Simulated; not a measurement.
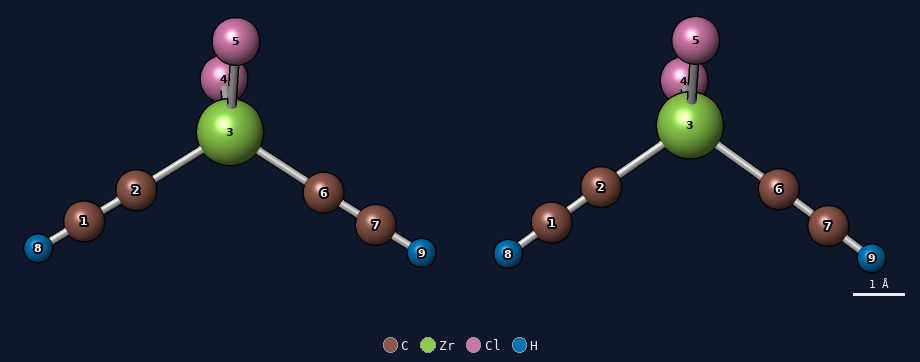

Two geometries of C$_{4}$H$_{2}$Cl$_{2}$Zr, drawn at one scale. One is the start of a relaxation, the other its converged end. The picture is a ball-and-stick view, seen at a tilt.

Theory: RKS PBE0-D4/def2-TZVP. Settings: force threshold 0.005 eV/Å; at most 150 steps.

Question: Which of the two is the end point?

Answer: The right one is the relaxed one. The start comes from GFN2-xTB. The energy falls by 7.60 kJ/mol in 6 geometry steps. The largest force component goes from 0.84 to 0.0048 eV/Å. The forces were under the threshold at step 4 (counted from 0), but the run went on from there. The largest moves after the best rigid fit, 0.22 Å, are those of H8 and H9. Largest moves by element: H 0.22 Å, C 0.15 Å, Cl 0.14 Å, Zr 0.14 Å. Near-neighbour distances that change, for instance: C2–Zr3 2.194 → 2.157 Å, Zr3–Cl4 2.293 → 2.323 Å, C1–H8 1.058 → 1.068 Å, C1–C2 1.210 → 1.216 Å. Among the angles between lasting bonds that change: Cl4–Zr3–Cl5 101.9° → 111.8°, C2–Zr3–C6 114.2° → 108.4°. The run took 46 s on 4 threads of Arm Neoverse V2 (shared host).
